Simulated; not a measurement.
# The Bi2Te3 quintuple layer monolayer between two gates

How does the Bi2Te3 quintuple layer monolayer take up charge from its gate?

Calculated with an electronic-structure code; plane-wave DFT, PBE-D3(BJ), built-in PAW.

### 1. The structure

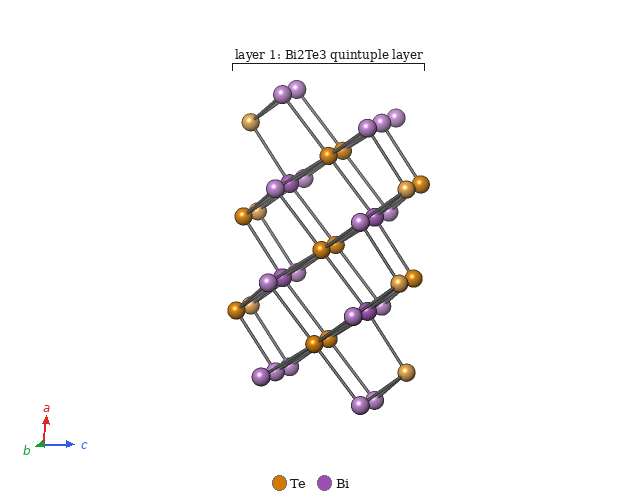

Start, viewed from the side, with the c axis across the page; tellurium orange, bismuth purple. 2×1×1 cells are drawn. Some periodic images of atoms are drawn too.

The cell holds 5 atoms: 3 Te and 2 Bi. Cell: a = 4.440 Å, b = 4.440 Å, c = 45.400 Å, α = 90.0°, β = 90.0°, γ = 120.0°. Vacuum lies along c.

### 2. Relaxation

The starting cell is a guess, so the in-plane lattice and the atoms are relaxed first, with the slab cut off from its images along the normal.

input.yaml

```yaml
crystal:
  lattice:
    - [4.44, 0.0, 0.0]
    - [-2.22, 3.8451527928, 0.0]
    - [0.0, 0.0, 45.4000000022]
  atoms:
    - { symbol: Te, position: [0.3333333333, 0.6666666667, 0.4207048458] }
    - { symbol: Bi, position: [0.6666666667, 0.3333333333, 0.4570484581] }
    - { symbol: Te, position: [0.0, 0.0, 0.5] }
    - { symbol: Bi, position: [0.3333333333, 0.6666666667, 0.5429515419] }
    - { symbol: Te, position: [0.6666666667, 0.3333333333, 0.5792951542] }
  periodic: [true, true, false]
kpoints:
  mp_grid: { grid: [12, 12, 1] }
hamiltonian:
  xc: pbe
  dispersion: d3bj
scf:
  occupations: { method: fermi_dirac, width: 0.05 }
  convergence: { dr2_threshold: 1.0e-09 }
relax:
  f_tol: 0.004
  max_steps: 90
  cell: {}
output:
  write_potential: true
  write_density: true
  volumetric_format: npy
```

Run with:

```sh
$ dft run input.yaml --threads 4 --pin off --max-ram 12288MiB --backend cpu --events-out ev --progress --plain --runs-dir out
```

Numbers of over 12 decimals in the logs are rounded to 6 here.

The program printed:

```text
Warning: relax.cell: scf.convergence.dr2_threshold = 1e-9 eV is looser than the 1.69010275792e-10 eV advised for a relaxation that steers and ends on the stress (1e-10 eV for each atom of the cell: 5, times the square of relax.cell.stress_2d_tol = 0.05 N/m over 17.2 Å (the atoms' height at the walk's start and 5 Å past either face), 2.907e-2 GPa, over a crystal's default 0.05). What an SCF threshold leaves in a stress goes as its square root, and in the free energy as the threshold itself, and one threshold admits the most on a small cell: [figures from the program's tests cut] Set scf.convergence.dr2_threshold to 1.69010275792e-10 eV or tighter. [rest of the remark cut]
Engine: dft, aarch64-unknown-linux-gnu
Pseudopotentials: kind: paw
Pseudopotential: Te, paw, valence charge 16, recommended cutoff 420 eV (normal), Te.paw
Pseudopotential: Bi, paw, valence charge 15, recommended cutoff 420 eV (normal), Bi.paw
Functional definition: PBE
  parameter kappa = 0.804
  parameter beta = 0.066725
  exchange = pbe_x(kappa = kappa, mu = beta*pi^2/3)
  correlation = pbe_c(beta = beta)
Crystal: 5 atoms, lattice volume = 775.091 Å³
Basis set: ecut = 420 eV, 15253 PW (Γ), exchange–correlation on 60×60×640 points (8 copies of the dense FFT grid, shifted against one another)
Bands: 47, of which v1, the nominal top of the filled ones, is band 39 counted from 1 (38 counted from 0)
Symmetry: 12 space group operations
Space group: P-3m1 (ITA 164), of the structure as read, at distance tolerance 9.2e-5 Å
k-points: 19 of 144
Non-local potential: Te, projectors of the file, l = 0: 2, l = 1: 2, l = 2: 2, l = 3: 2
Non-local potential: Bi, projectors of the file, l = 0: 2, l = 1: 2, l = 2: 2, l = 3: 2
PAW form: soft (Blöchl's): semilocal exchange-correlation on the pseudo side does not see the compensation charge
PAW one-centre angular grid: Te, 590 points (default); XC on 64 Gauss nodes
PAW one-centre angular grid: Bi, 590 points (default); XC on 64 Gauss nodes
Initial density: superposition of atomic densities (neutral atoms: chi_scale 0, normalization atom), corrected by the library's trained network
Initial wavefunctions: pseudopotential atomic-orbital guess
Functional: x = pbe(κ = 0.804, μ = 0.219515), c = pbe(β = 0.066725)
SCF iter   1: F=—  HF=-45735.836086 eV  |F-HF|=—  |Δ(HF+E_count)|=         —  Δρ=8.07e-4  dr2=6.33e-2  ethr=1.77e-3  ⟨swp⟩=20.0  Hψ=6012  notcnv=0  defer=3
preconditioner: auto → Resta (q_TF=auto, 1.861 Å⁻¹)  ε∞=1.7  [insulator: Δε(μ)=0.772 eV  Ē_g=8.364 eV  σ=0.050 eV  W_gap=1.00  n_scr=104 (ndim 8)  ℏωp=7.1 eV  f_vac=0.755  D(μ)=0.00/eV (n_scr^D=0)  ε∞_Penn≈1.7  vacuum switching on, ρ_ref=5.1e-3 e/Å³]
SCF iter   2: F=—  HF=-45735.855078 eV  |F-HF|=—  |Δ(HF+E_count)|=   1.90e-2  Δρ=1.51e-3  dr2=2.18e-1  ethr=8.11e-5  ⟨swp⟩=5.2  Hψ=2343  notcnv=0  defer=24
SCF iter   3: F=—  HF=-45735.832236 eV  |F-HF|=—  |Δ(HF+E_count)|=   2.28e-2  Δρ=2.09e-4  dr2=4.49e-4  ethr=8.11e-5  ⟨swp⟩=3.6  Hψ=1271  notcnv=0  defer=24
SCF iter   4: F=—  HF=-45735.833053 eV  |F-HF|=—  |Δ(HF+E_count)|=   8.16e-4  Δρ=1.02e-4  dr2=9.46e-5  ethr=5.76e-7  ⟨swp⟩=3.7  Hψ=1985  notcnv=0  defer=24
SCF iter   5: F=—  HF=-45735.833206 eV  |F-HF|=—  |Δ(HF+E_count)|=   1.54e-4  Δρ=4.18e-5  dr2=1.12e-5  ethr=1.21e-7  ⟨swp⟩=2.8  Hψ=1551  notcnv=0  defer=24
SCF iter   6: F=—  HF=-45735.833240 eV  |F-HF|=—  |Δ(HF+E_count)|=   3.35e-5  Δρ=8.57e-6  dr2=1.16e-6  ethr=1.44e-8  ⟨swp⟩=3.0  Hψ=1730  notcnv=0  defer=24
SCF iter   7: F=—  HF=-45735.833395 eV  |F-HF|=—  |Δ(HF+E_count)|=   1.55e-4  Δρ=2.51e-6  dr2=7.35e-8  ethr=1.49e-9  ⟨swp⟩=3.3  Hψ=1995  notcnv=0  defer=24
SCF iter   8: F=—  HF=-45735.833395 eV  |F-HF|=—  |Δ(HF+E_count)|=   1.36e-7  Δρ=7.86e-7  dr2=6.25e-9  ethr=9.43e-11  ⟨swp⟩=2.9  Hψ=1770  notcnv=0  defer=24
SCF iter   9: F=-45735.833395 eV  HF=-45735.833395 eV  |F-HF|=1.85e-9  |Δ(HF+E_count)|=   1.49e-8  Δρ=2.03e-7  dr2=4.08e-10  ethr=1.28e-12  ⟨swp⟩=12.8  Hψ=7242  notcnv=0
SCF 1 converged in 9 iterations: F = -45735.833395 eV  dr2 = 4.08e-10
  greatest PAW one-centre occupation: 0.998 electrons in one spin orbital (limit 2), on the Te atom at site 4 (counted from 0), in its partial waves of l = 2
relax step   1: F+E_penalty+E_count = -45735.83339470 eV  Δ(F+E_penalty+E_count) = +0.000e0 eV  max|allowed force component| = 2.955e-1 eV/Å  Δτ_max = 0.0000 Å  P = -0.192 N/m  Ω = 775.091 Å³  fix = [c, alpha, beta]  reactions: c +0.000 N/m  (9 SCF iters, accepted)
Crystal: 5 atoms, lattice volume = 762.653 Å³
Basis set: ecut = 420 eV, 15037 PW (Γ), exchange–correlation on 60×60×640 points (8 copies of the dense FFT grid, shifted against one another)
Initial density: handed on by an earlier stage of this run
Initial wavefunctions: those handed on with the density
iter 1 solved again at ethr=3.57e-5 eV; its pass at ethr=3.10e-3 eV (dr2=2.79e-2 eV) is discarded
SCF iter   1: F=—  HF=-45735.871264 eV  |F-HF|=—  |Δ(HF+E_count)|=         —  Δρ=2.23e-3  dr2=2.79e-2  ethr=3.57e-5  ⟨swp⟩=3.5  Hψ=6267  notcnv=0  defer=1
preconditioner: auto → Resta (q_TF=auto, 1.866 Å⁻¹)  ε∞=1.8  [insulator: Δε(μ)=1.019 eV  Ē_g=8.215 eV  σ=0.050 eV  W_gap=1.00  n_scr=104 (ndim 8)  ℏωp=7.1 eV  f_vac=0.746  D(μ)=0.00/eV (n_scr^D=0)  ε∞_Penn≈1.8  vacuum switching on, ρ_ref=4.9e-3 e/Å³]
SCF iter   2: F=—  HF=-45735.869975 eV  |F-HF|=—  |Δ(HF+E_count)|=   1.29e-3  Δρ=1.21e-3  dr2=1.35e-2  ethr=3.57e-5  ⟨swp⟩=2.8  Hψ=1473  notcnv=0
SCF iter   3: F=—  HF=-45735.874148 eV  |F-HF|=—  |Δ(HF+E_count)|=   4.17e-3  Δρ=7.29e-4  dr2=4.26e-2  ethr=1.73e-5  ⟨swp⟩=3.5  Hψ=1656  notcnv=0  defer=1  recentre
SCF iter   4: F=—  HF=-45735.870262 eV  |F-HF|=—  |Δ(HF+E_count)|=   3.89e-3  Δρ=2.25e-4  dr2=4.86e-4  ethr=1.73e-5  ⟨swp⟩=2.5  Hψ=1248  notcnv=0
SCF iter   5: F=—  HF=-45735.870374 eV  |F-HF|=—  |Δ(HF+E_count)|=   1.12e-4  Δρ=7.66e-5  dr2=3.63e-5  ethr=6.23e-7  ⟨swp⟩=2.9  Hψ=1653  notcnv=0
SCF iter   6: F=—  HF=-45735.870408 eV  |F-HF|=—  |Δ(HF+E_count)|=   3.38e-5  Δρ=1.56e-5  dr2=1.73e-6  ethr=4.65e-8  ⟨swp⟩=2.7  Hψ=1720  notcnv=0
SCF iter   7: F=—  HF=-45735.870563 eV  |F-HF|=—  |Δ(HF+E_count)|=   1.55e-4  Δρ=5.78e-6  dr2=1.39e-7  ethr=2.22e-9  ⟨swp⟩=3.7  Hψ=2004  notcnv=0
SCF iter   8: F=—  HF=-45735.870563 eV  |F-HF|=—  |Δ(HF+E_count)|=   2.07e-7  Δρ=8.89e-7  dr2=6.03e-9  ethr=1.79e-10  ⟨swp⟩=2.7  Hψ=1659  notcnv=0
SCF iter   9: F=-45735.870563 eV  HF=-45735.870563 eV  |F-HF|=3.35e-10  |Δ(HF+E_count)|=   8.39e-9  Δρ=1.98e-7  dr2=2.68e-10  ethr=1.28e-12  ⟨swp⟩=12.8  Hψ=7032  notcnv=0
SCF 2 converged in 9 iterations: F = -45735.870563 eV  dr2 = 2.68e-10
[...]
SCF iter   4: F=—  HF=-45735.886205 eV  |F-HF|=—  |Δ(HF+E_count)|=   2.28e-5  Δρ=5.81e-5  dr2=3.51e-5  ethr=5.16e-7  ⟨swp⟩=1.9  Hψ=1068  notcnv=0
SCF iter   5: F=—  HF=-45735.886246 eV  |F-HF|=—  |Δ(HF+E_count)|=   4.14e-5  Δρ=1.24e-5  dr2=1.13e-6  ethr=4.49e-8  ⟨swp⟩=2.4  Hψ=1283  notcnv=0
SCF iter   6: F=—  HF=-45735.886396 eV  |F-HF|=—  |Δ(HF+E_count)|=   1.50e-4  Δρ=2.37e-6  dr2=3.24e-8  ethr=1.45e-9  ⟨swp⟩=3.1  Hψ=1740  notcnv=0
SCF iter   7: F=—  HF=-45735.886396 eV  |F-HF|=—  |Δ(HF+E_count)|=   3.73e-8  Δρ=6.33e-7  dr2=3.57e-9  ethr=4.15e-11  ⟨swp⟩=3.1  Hψ=1842  notcnv=0
SCF iter   8: F=-45735.886396 eV  HF=-45735.886396 eV  |F-HF|=3.71e-10  |Δ(HF+E_count)|=   3.84e-9  Δρ=1.73e-7  dr2=2.71e-10  ethr=1.28e-12  ⟨swp⟩=11.9  Hψ=6774  notcnv=0
SCF 3 converged in 8 iterations: F = -45735.886396 eV  dr2 = 2.71e-10
relax step   3: F+E_penalty+E_count = -45735.88639585 eV  Δ(F+E_penalty+E_count) = -1.583e-2 eV  max|allowed force component| = 4.438e-2 eV/Å  Δτ_max = 0.0275 Å  P = -0.583 N/m  Ω = 755.479 Å³  energy of the carried Pulay correction = +7.677e-4 eV  fix = [c, alpha, beta]  reactions: c -0.000 N/m  (8 SCF iters, accepted)
[...]
relax step   4: F+E_penalty+E_count = -45735.89040007 eV  Δ(F+E_penalty+E_count) = -4.004e-3 eV  max|allowed force component| = 1.289e-2 eV/Å  Δτ_max = 0.0111 Å  P = -0.019 N/m  Ω = 746.436 Å³  energy of the carried Pulay correction = +1.128e-3 eV  fix = [c, alpha, beta]  reactions: c -0.000 N/m  (7 SCF iters, accepted)
[...]
relax step   5: F+E_penalty+E_count = -45735.89053849 eV  Δ(F+E_penalty+E_count) = -1.384e-4 eV  max|allowed force component| = 2.001e-3 eV/Å  Δτ_max = 0.0064 Å  P = +0.003 N/m  Ω = 745.225 Å³  energy of the carried Pulay correction = +1.177e-3 eV  fix = [c, alpha, beta]  reactions: c +0.000 N/m  (7 SCF iters, accepted)
Initial wavefunctions: pseudopotential atomic-orbital guess (no wavefunctions were taken with the density)
iter 1 solved again at ethr=2.38e-6 eV; its pass at ethr=3.10e-3 eV (dr2=1.86e-3 eV) is discarded
SCF iter   1: F=—  HF=-45735.889186 eV  |F-HF|=—  |Δ(HF+E_count)|=         —  Δρ=2.19e-5  dr2=6.44e-7  ethr=2.38e-6  ⟨swp⟩=5.0  Hψ=8623  notcnv=0
eigensolver tolerance schedule: the retry pair's looser diagonalisation over-reported the residual by 2881.34 of it (diagonalisation noise at an unbounded share of the residual, at the tolerance the schedule requests for it); recorded, not acted on — ethr = c·dr2/N_el stays at c = 1.0e-1
preconditioner: auto → Resta (q_TF=auto, 1.873 Å⁻¹)  ε∞=1.7  [insulator: Δε(μ)=1.069 eV  Ē_g=8.315 eV  σ=0.050 eV  W_gap=1.00  n_scr=104 (ndim 8)  ℏωp=7.2 eV  f_vac=0.747  D(μ)=0.00/eV (n_scr^D=0)  ε∞_Penn≈1.7  vacuum switching on, ρ_ref=5.0e-3 e/Å³]
SCF iter   2: F=—  HF=-45735.889374 eV  |F-HF|=—  |Δ(HF+E_count)|=   1.88e-4  Δρ=1.01e-5  dr2=1.31e-7  ethr=8.26e-10  ⟨swp⟩=5.5  Hψ=3048  notcnv=0
SCF iter   3: F=—  HF=-45735.889375 eV  |F-HF|=—  |Δ(HF+E_count)|=   2.27e-7  Δρ=2.25e-6  dr2=2.12e-8  ethr=1.69e-10  ⟨swp⟩=3.4  Hψ=1836  notcnv=0
SCF iter   4: F=—  HF=-45735.889375 eV  |F-HF|=—  |Δ(HF+E_count)|=   6.44e-9  Δρ=6.67e-7  dr2=6.73e-9  ethr=2.72e-11  ⟨swp⟩=3.7  Hψ=1790  notcnv=0
SCF iter   5: F=—  HF=-45735.889375 eV  |F-HF|=—  |Δ(HF+E_count)|=   2.20e-9  Δρ=4.45e-7  dr2=1.47e-8  ethr=8.63e-12  ⟨swp⟩=3.2  Hψ=1544  notcnv=0
SCF iter   6: F=—  HF=-45735.889375 eV  |F-HF|=—  |Δ(HF+E_count)|=   1.63e-9  Δρ=1.81e-7  dr2=1.34e-9  ethr=8.63e-12  ⟨swp⟩=1.4  Hψ=935  notcnv=0
SCF iter   7: F=-45735.889375 eV  HF=-45735.889375 eV  |F-HF|=3.64e-10  |Δ(HF+E_count)|=  1.75e-10  Δρ=4.64e-8  dr2=3.15e-11  ethr=1.28e-12  ⟨swp⟩=16.9  Hψ=7085  notcnv=0
SCF 6 converged in 7 iterations: F = -45735.889375 eV  dr2 = 3.15e-11
  greatest PAW one-centre occupation: 0.998 electrons in one spin orbital (limit 2), on the Te atom at site 2 (counted from 0), in its partial waves of l = 2
relax step   6: F+E_penalty+E_count = -45735.88937457 eV  Δ(F+E_penalty+E_count) = +1.164e-3 eV  max|allowed force component| = 2.098e-3 eV/Å  Δτ_max = 0.0000 Å  P = +0.002 N/m  Ω = 745.225 Å³  fix = [c, alpha, beta]  reactions: c +0.000 N/m  stress off target by 2.39e-3 N/m on what of the cell is left free  SCF on the basis re-selected at this cell (its energy is not comparable with the rows above)  (7 SCF iters)
basis re-selected at this cell: Δ(F+E_penalty+E_count) = +1.164e-3 eV, ΔP = -0.001 N/m vs the last step (what re-selecting the basis moved, of the pressure what is left beyond the Pulay correction that the steps carried, after the strain that the cell walked since its last selection, with what the two solves' SCF thresholds leave and, on support functions, any second-order correction that the steps lacked; it is no m [...]
WARN: The output density's exchange-correlation potential varies sharply where the density is thin. Do not read a vacuum level from v_tot or v_xc, or from such a field of the output density. On a cell that repeats whose density bears no net charge and no dipole along the vacuum's axis use v_es (v_loc + v_h of the components); under efield.dipole_correction with no amplitude use v_es + v_field, which holds any externa [...]
SCF converged after 7 iterations
Free energy (F): -45735.889375 eV
Harris-Foulkes:  -45735.889375 eV  (|F-HF|=3.64e-10)
Internal energy: -45735.889372 eV  (E = F + TS)
E sigma→0 (E₀):  -45735.889373 eV
Entropy (-TS):   -0.000002 eV (-0.000 meV/atom)
Fermi energy:    -4.774382 eV
--- Per-component energies (eV) ---
  E_band       = -2087.039463
  E_kinetic    = 1143.718387
  E_local      = -280162.039526  (includes V_loc(G=0)·N_el)
  E_nonlocal   = 192.042739
  E_hartree    = 139526.124767
  E_xc         = -675.987648
  E_vxc        = -601.127206  (∫ρ·V_xc dr)
  E_paw        = -35312.705443  (= ΣΔE_a)
  E_vpaw       = -1711.883053  (= ΣTr[D̂ρ^β])
  E_aug_tail   = -0.001417  (compensation charges beyond the density's cutoff)
  E_ewald      = 129554.740891
  E_disp       = -1.782122  (pairwise vdW)
  E_smearing   = -0.000002  (= −TS)
  E_closure    = 0.000000  (closes the sum)
  Σ components = -45735.889375   (vs F -45735.889375, Δ=0.00e0)
--- Forces (eV/Å), atoms counted from 1 ---
  atom   1  Te    -0.00000000     0.00000000    -0.00209762
  atom   2  Bi     0.00000000    -0.00000000     0.00093257
  atom   3  Te    -0.00000000    -0.00000000     0.00000000
  atom   4  Bi    -0.00000000     0.00000000    -0.00093257
  atom   5  Te     0.00000000    -0.00000000     0.00209762
  max |Σ_I F_I| component: 9.25e-18 eV/Å
--- 2D stress c σ (N/m, compression-positive) ---
        0.002394       0.000000      -0.000000
        0.000000       0.002394      -0.000000
       -0.000000      -0.000000       0.000000
  P = ½ c Tr σ = 0.0024 N/m
--- Band table (eV; the first three rows and the last of 19) ---
  k-point 0: bands = [... 35 lower, -6.1967, -5.8194, -5.6664, -5.6664, -4.3237, -3.7679, -3.7679, -2.9409, ... 4 higher]
  k-point 1: bands = [... 35 lower, -6.2495, -5.7494, -5.6281, -5.3976, -4.0998, -3.6738, -3.6568, -2.9672, ... 4 higher]
  k-point 2: bands = [... 35 lower, -6.5450, -5.7521, -5.6236, -5.4184, -3.8809, -3.4194, -3.3370, -2.5749, ... 4 higher]
  k-point 18: bands = [... 35 lower, -7.6760, -6.5466, -5.8307, -5.8307, -3.4650, -2.7946, -2.7946, -1.5100, ... 4 higher]
  the weakly bound empty levels are not read free of the cell's end (no_gap_told)
--- Relaxed structure (5 steps of the walk, 5 accepted, 1 SCFs on fresh bases) ---
  F+E_penalty+E_count = -45735.88937457 eV   max|allowed force component| = 2.098e-3 eV/Å   (the final SCF, on the basis selected at the relaxed cell)
  cell:  # Å, volume = 745.2253 Å³
    - [4.353620, 0.0, 0]
    - [-2.176810, 3.770346, 0]
    - [0, 0, 45.4000000022]
  atoms:
    - { symbol: Te, position: [0.333333, 0.666667, 0.416646] }
    - { symbol: Bi, position: [0.666667, 0.333333, 0.454921] }
    - { symbol: Te, position: [0, 0, 0.500000] }
    - { symbol: Bi, position: [0.333333, 0.666667, 0.545079] }
    - { symbol: Te, position: [0.666667, 0.333333, 0.583354] }
```

Elapsed: 71 s, on 4 threads of Arm Neoverse V1, shared host; peak memory 1.6 GiB.

The steps of the relaxation:

| step | energy less that of the first step (eV) | largest force component (eV/Å) | volume (Å³) |
| --- | --- | --- | --- |
| 1 | 0.0000 | 0.2955 | 775.09 |
| 2 | -0.0372 | 0.2159 | 762.65 |
| 3 | -0.0530 | 0.0444 | 755.48 |
| 4 | -0.0570 | 0.0129 | 746.44 |
| 5 | -0.0571 | 0.0020 | 745.23 |
| 6* | -0.0560 | 0.0021 | 745.23 |

Relaxation steps marked * repeat the geometry before them on a plane-wave basis chosen anew for their cell, so energy and pressure can jump there.

The run keeps the 12 symmetry operations that it works with, so distortions that break them were not tested.

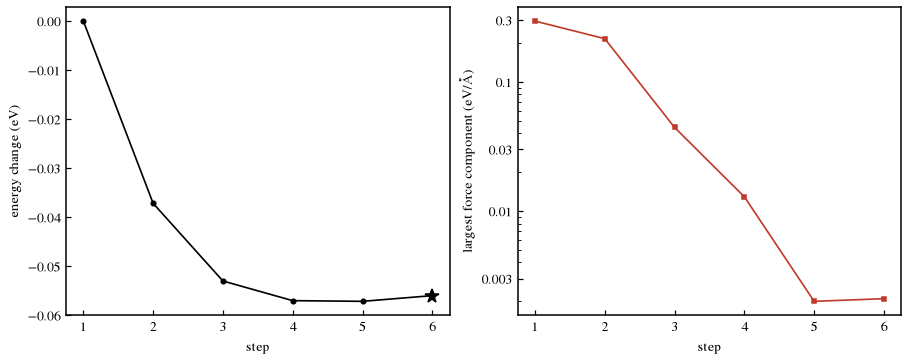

Energy and largest force along the relaxation. Stars mark steps on a basis chosen anew.

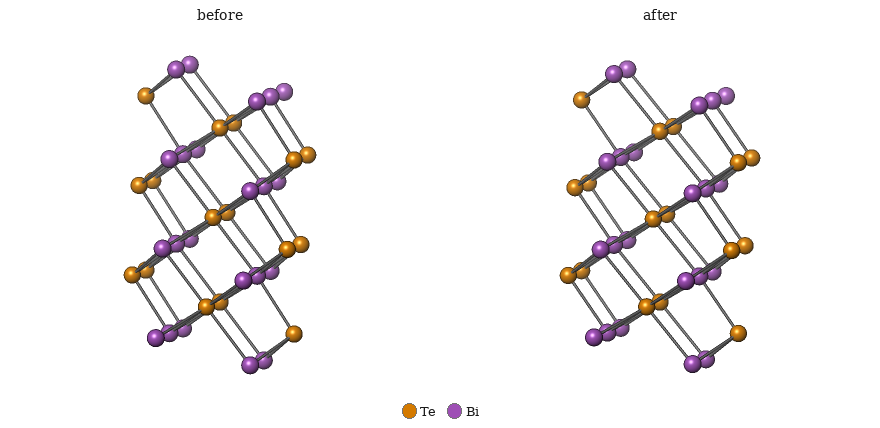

The structure before and after the relaxation, drawn at the same scale.

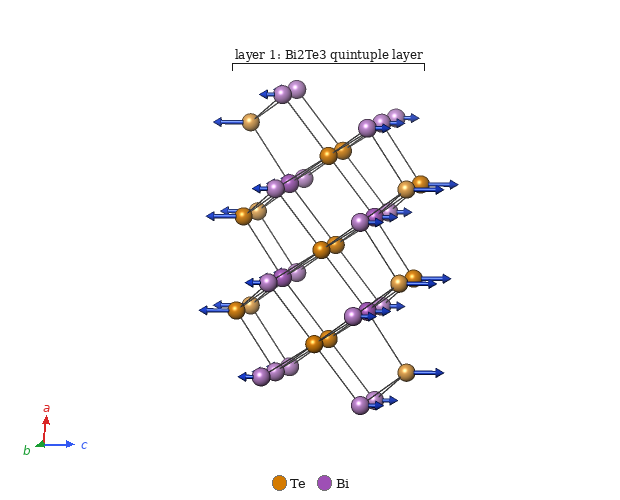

Displacements in the relaxation, exaggerated, measured against the changing cell; the longest in the cell stands for 0.18 Å. 2×1×1 cells are drawn. Some periodic images of atoms are drawn too.

| cell as run | before | after | change |
| --- | --- | --- | --- |
| a (Å) | 4.440 | 4.354 | -1.9 % |
| b (Å) | 4.440 | 4.354 | -1.9 % |

The atoms that moved most (Å, along periodic axes as changes of fractional coordinates times the final cell, across vacuum about the mean position):

| atom | dx | dy | dz | length |
| --- | --- | --- | --- | --- |
| Te1 | 0.000 | 0.000 | -0.184 | 0.184 |
| Te5 | 0.000 | 0.000 | 0.184 | 0.184 |
| Bi2 | 0.000 | 0.000 | -0.097 | 0.097 |
| Bi4 | 0.000 | 0.000 | 0.097 | 0.097 |

The relaxed structure:

```xyz
5
Lattice="4.3536 0.0000 0.0000 -2.1768 3.7703 0.0000 0.0000 0.0000 45.4000" Properties=species:S:1:pos:R:3
Te    0.0000    2.5136   18.9157
Bi    2.1768    1.2568   20.6534
Te    0.0000    0.0000   22.7000
Bi    0.0000    2.5136   24.7466
Te    2.1768    1.2568   26.4843
```

The lattice constant a goes from 4.440 to 4.354 Å.

(Part 1 of 4 ends here.)

[Logs are printed without paths, hosts, clocks, repeated set-up lines and the standing remarks that a program may print on its own settings, such as how far it seeks lower states.]

[Hosts, paths, dates, database ids (printed as entryN), source tags and the programs' standing remarks are cut or masked in the printed files.]

[Maps of the electrostatic potential energy from the program leave out the sawtooth potential of an applied field or a dipole correction, so their vacuum need not be flat; planar profiles and work functions include it.]
